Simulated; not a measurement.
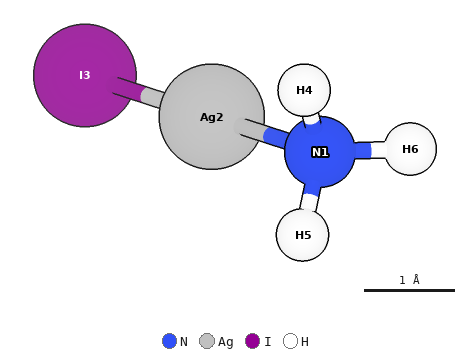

**Figure 1.** The input geometry (ball-and-stick view, seen at a tilt; atoms are numbered from 1 in the order of the input). Sticks mark near contacts.

**AgNH3I: geometry relaxation**

- system: AgNH3I
- method: RKS PBE0-D4/def2-TZVPP

Figures and captions count atoms from 1; the log counts them from 0 in places.

**What the program printed**
```
The last accepted step is kept in [file] (removed where the run ends without a failure and the disk answers)
Engine: dft, x86_64-unknown-linux-gnu
Functional definition: PBE0
  parameter a = 0.25
  parameter kappa = 0.804
  parameter beta = 0.06672455060314922
  exchange = (1 - a)*pbe_x(kappa = kappa, mu = beta*pi^2/3) + a*exact_x
  correlation = pbe_c(beta = beta)
1136 factors; their error is unknown
mean field evaluation 1: about -13635.9713 eV, gradient 5.4e1 eV
mean field evaluation 2: about -13630.0122 eV, gradient 7.9e1 eV
mean field evaluation 4: about -13641.1694 eV, gradient 3.7e0 eV
mean field evaluation 8: about -13641.1907 eV, gradient 3.3e-2 eV
mean field evaluation 16: about -13641.4913 eV, gradient 9.2e-5 eV
mean field -13641.49129675 eV, -501.3155586208 hartree, gradient 2.8e-5 eV, S^2 0.000000; 0 other end points of the search recorded, 0 dependent functions left out
the calculation of the forces begins
reference -13641.49132899 eV, -501.3155598056 hartree; 27, 27 occupied and 152, 152 virtual orbitals, 1136 factors
relax step   1: F+E_penalty+E_count = -13641.58798886 eV  Δ(F+E_penalty+E_count) = +0.000e0 eV  max|allowed force component| = 7.030e-1 eV/Å  Δτ_max = 0.0000 Å  (28 SCF iters, accepted)
these checks for a lower state are left out or cut short: starts, cluster_reference, orbital_swaps, neighbouring_geometries, increment
1136 factors; their error is unknown
mean field -13641.50825506 eV, -501.3161818271 hartree, gradient 1.1e-5 eV, S^2 0.000000; 0 other end points of the search recorded, 0 dependent functions left out
the calculation of the forces begins
reference -13641.50828726 eV, -501.3161830105 hartree; 27, 27 occupied and 152, 152 virtual orbitals, 1136 factors
relax step   2: F+E_penalty+E_count = -13641.60544412 eV  Δ(F+E_penalty+E_count) = -1.746e-2 eV  max|allowed force component| = 2.650e-1 eV/Å  Δτ_max = 0.0284 Å  (33 SCF iters, accepted)
these checks for a lower state are left out or cut short: starts, cluster_reference, orbital_swaps, neighbouring_geometries, increment
1136 factors; their error is unknown
mean field evaluation 32: about -13641.5098 eV, gradient 1.1e-5 eV
mean field -13641.50984853 eV, -501.3162403859 hartree, gradient 1.1e-5 eV, S^2 0.000000; 0 other end points of the search recorded, 0 dependent functions left out
the calculation of the forces begins
reference -13641.50988074 eV, -501.3162415698 hartree; 27, 27 occupied and 152, 152 virtual orbitals, 1136 factors
relax step   3: F+E_penalty+E_count = -13641.60704850 eV  Δ(F+E_penalty+E_count) = -1.604e-3 eV  max|allowed force component| = 5.836e-2 eV/Å  Δτ_max = 0.0053 Å  (33 SCF iters, accepted)
these checks for a lower state are left out or cut short: starts, cluster_reference, orbital_swaps, neighbouring_geometries, increment
1136 factors; their error is unknown
mean field -13641.50998667 eV, -501.3162454624 hartree, gradient 1.1e-5 eV, S^2 0.000000; 0 other end points of the search recorded, 0 dependent functions left out
the calculation of the forces begins
reference -13641.51001888 eV, -501.3162466463 hartree; 27, 27 occupied and 152, 152 virtual orbitals, 1136 factors
relax step   4: F+E_penalty+E_count = -13641.60719386 eV  Δ(F+E_penalty+E_count) = -1.454e-4 eV  max|allowed force component| = 2.112e-2 eV/Å  Δτ_max = 0.0017 Å  (34 SCF iters, accepted)
these checks for a lower state are left out or cut short: starts, cluster_reference, orbital_swaps, neighbouring_geometries, increment
1136 factors; their error is unknown
mean field -13641.51003734 eV, -501.3162473247 hartree, gradient 1.1e-5 eV, S^2 0.000000; 0 other end points of the search recorded, 0 dependent functions left out
the calculation of the forces begins
reference -13641.51006956 eV, -501.3162485086 hartree; 27, 27 occupied and 152, 152 virtual orbitals, 1136 factors
relax step   5: F+E_penalty+E_count = -13641.60722349 eV  Δ(F+E_penalty+E_count) = -2.964e-5 eV  max|allowed force component| = 4.367e-3 eV/Å  Δτ_max = 0.0015 Å  (34 SCF iters, accepted)
these checks for a lower state are left out or cut short: starts, cluster_reference, orbital_swaps, neighbouring_geometries, increment
1136 factors; their error is unknown
mean field -13641.51002793 eV, -501.3162469788 hartree, gradient 1.1e-5 eV, S^2 0.000000; 0 other end points of the search recorded, 0 dependent functions left out
the calculation of the forces begins
reference -13641.51006015 eV, -501.3162481628 hartree; 27, 27 occupied and 152, 152 virtual orbitals, 1136 factors
relax step   6: F+E_penalty+E_count = -13641.60722479 eV  Δ(F+E_penalty+E_count) = -1.292e-6 eV  max|allowed force component| = 5.228e-4 eV/Å  Δτ_max = 0.0005 Å  (34 SCF iters, accepted)
1136 factors; their error is unknown
mean field evaluation 64: about -13641.1878 eV, gradient 3.7e0 eV
```

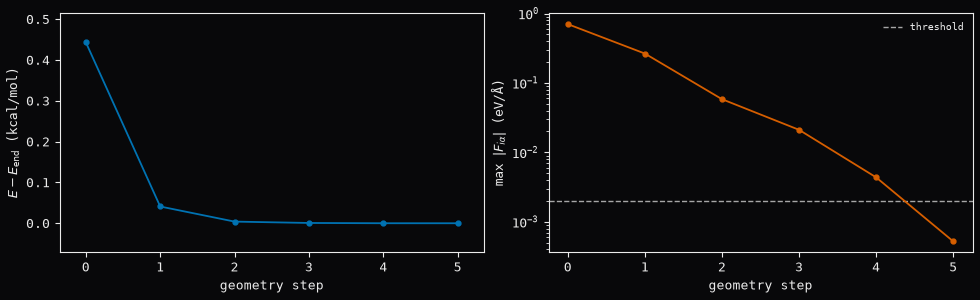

**Figure 2.** Progress of the relaxation, step by step (the first geometry is step 0 here and step 1 in the log).

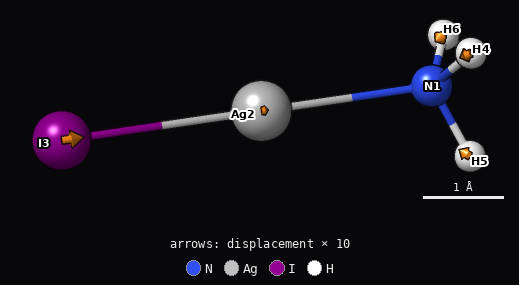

**Figure 3.** The starting structure with the displacements as orange arrows, magnified 10 times (ball-and-stick view, seen at a tilt). The two geometries are laid on each other by the best rigid fit. The largest move after the best rigid fit is that of I3, 0.030 Å. Largest moves by element: I 0.030 Å, H 0.018 Å, Ag 0.010 Å, N 0.002 Å. Distances before and after: Ag2–I3 2.572 → 2.553 Å, N1–H4 1.029 → 1.013 Å, N1–Ag2 2.194 → 2.186 Å. The energy falls by 0.44 kcal/mol in 5 geometry steps. Largest force component: 0.7 eV/Å at the start, 0.00052 eV/Å at the end. (Atoms are counted from 1 in the order of the input.)

```
mean field -13641.51002793 eV, -501.3162469788 hartree, gradient 1.1e-5 eV, S^2 0.000000; 1 other end points of the search recorded, 0 dependent functions left out
the calculation of the forces begins
reference -13641.51006015 eV, -501.3162481628 hartree; 27, 27 occupied and 152, 152 virtual orbitals, 1136 factors
Total energy: -13641.60725700 eV, -501.3198200813 hartree
Atom 0 at     0.169483     0.767108     3.315464 Å, force     0.000025     0.000116     0.000500 eV/Å
Atom 1 at     0.060903     0.275069     1.188551 Å, force    -0.000023    -0.000118    -0.000523 eV/Å
Atom 2 at    -0.065928    -0.299540    -1.295197 Å, force     0.000002     0.000012     0.000056 eV/Å
Atom 3 at    -0.625283     0.394883     3.820557 Å, force     0.000313     0.000173    -0.000064 eV/Å
Atom 4 at     1.006438     0.386080     3.739313 Å, force    -0.000318     0.000177    -0.000038 eV/Å
Atom 5 at     0.182158     1.769031     3.461462 Å, force     0.000001    -0.000360     0.000069 eV/Å
Dipole moment:     0.097657     0.442492     1.912707 e Å
```

**Trajectory as extended XYZ (Å, eV, eV/Å), 6 frames, from step=1 to step=6**
```
6
Properties=species:S:1:pos:R:3:forces:R:3 step=1 energy=-13641.58799
N     0.1694    0.7666    3.3134    0.0359   0.1629   0.7030
Ag    0.0603    0.2727    1.1786   -0.0050  -0.0231  -0.1001
I    -0.0673   -0.3063   -1.3245    0.0085   0.0385   0.1666
H    -0.6343    0.3927    3.8362    0.5230   0.2406  -0.3534
H     1.0170    0.3837    3.7538   -0.5530   0.2465  -0.2997
H     0.1828    1.7832    3.4726   -0.0094  -0.6654  -0.1165
6
Properties=species:S:1:pos:R:3:forces:R:3 step=2 energy=-13641.60544
N     0.1692    0.7658    3.3098    0.0135   0.0614   0.2650
Ag    0.0605    0.2735    1.1820    0.0031   0.0138   0.0597
I    -0.0660   -0.2999   -1.2969   -0.0023  -0.0103  -0.0443
H    -0.6256    0.3957    3.8253    0.1242   0.0505  -0.1168
H     1.0072    0.3868    3.7439   -0.1347   0.0519  -0.1038
H     0.1824    1.7707    3.4659   -0.0039  -0.1674  -0.0598
6
Properties=species:S:1:pos:R:3:forces:R:3 step=3 energy=-13641.60705
N     0.1693    0.7665    3.3127    0.0030   0.0135   0.0584
Ag    0.0608    0.2747    1.1871   -0.0003  -0.0015  -0.0066
I    -0.0660   -0.2999   -1.2968    0.0001   0.0005   0.0022
H    -0.6237    0.3962    3.8222   -0.0143  -0.0117  -0.0155
H     1.0050    0.3874    3.7411    0.0126  -0.0118  -0.0169
H     0.1823    1.7678    3.4638   -0.0010   0.0110  -0.0215
6
Properties=species:S:1:pos:R:3:forces:R:3 step=4 energy=-13641.60719
N     0.1694    0.7668    3.3142    0.0011   0.0049   0.0211
Ag    0.0609    0.2750    1.1883   -0.0002  -0.0010  -0.0045
I    -0.0659   -0.2996   -1.2955    0.0000  -0.0001  -0.0003
H    -0.6246    0.3954    3.8210   -0.0096  -0.0065  -0.0038
H     1.0058    0.3866    3.7398    0.0091  -0.0066  -0.0047
H     0.1822    1.7684    3.4622   -0.0003   0.0092  -0.0079
6
Properties=species:S:1:pos:R:3:forces:R:3 step=5 energy=-13641.60722
N     0.1695    0.7672    3.3157   -0.0002  -0.0010  -0.0044
Ag    0.0609    0.2750    1.1881    0.0002   0.0010   0.0042
I    -0.0659   -0.2996   -1.2956    0.0000   0.0000  -0.0002
H    -0.6252    0.3950    3.8208   -0.0008  -0.0004   0.0003
H     1.0064    0.3861    3.7395    0.0008  -0.0004   0.0002
H     0.1822    1.7690    3.4617    0.0000   0.0010  -0.0001
6
Properties=species:S:1:pos:R:3:forces:R:3 step=6 energy=-13641.60722
N     0.1695    0.7671    3.3155    0.0000   0.0001   0.0005
Ag    0.0609    0.2751    1.1886    0.0000  -0.0001  -0.0005
I    -0.0659   -0.2995   -1.2952    0.0000   0.0000   0.0001
H    -0.6253    0.3949    3.8206    0.0003   0.0002  -0.0001
H     1.0064    0.3861    3.7393   -0.0003   0.0002   0.0000
H     0.1822    1.7690    3.4615    0.0000  -0.0004   0.0001
```

This output came from the following input.

**Input**
```yaml
crystal:
  periodic: [false, false, false]
  atoms:
    - { symbol: "N", position_ang: [0.16935733, 0.76660355, 3.31337134] }
    - { symbol: Ag, position_ang: [0.060296, 0.27268599, 1.17858765] }
    - { symbol: I, position_ang: [-0.06734901, -0.30625136, -1.32445886] }
    - { symbol: H, position_ang: [-0.634298, 0.39266171, 3.83618829] }
    - { symbol: H, position_ang: [1.01695892, 0.38371886, 3.75382958] }
    - { symbol: H, position_ang: [0.18280476, 1.78321125, 3.47263201] }
basis:
  gaussian: { orbitals: def2-TZVPP }
hamiltonian:
  xc: pbe0
  dispersion: d4
relax:
  f_tol: 0.002
  max_steps: 150
```

Launched with:
```bash
dft run input.yaml --threads 4 --pin off --max-ram 10240MiB --backend cpu --events-out ev --progress --plain --runs-dir out
```

**Key numbers**

```json
{"quantity": "outcome", "value": "converged"}
{"quantity": "total energy", "value": "−13641.6073 eV"}
{"quantity": "mean-field energy", "value": "−13641.5101 eV"}
{"quantity": "SCF solution under orbital rotations", "value": "stable"}
{"quantity": "largest force (length of the vector) at the end", "value": "0.001 eV/Å"}
{"quantity": "hardware", "value": "4 threads of Intel Xeon @ 2.70GHz, 189 GiB of memory available, shared host"}
{"quantity": "wall time", "value": "18 s (CPU time 60 s)"}
{"quantity": "peak memory", "value": "0.42 GiB"}
```
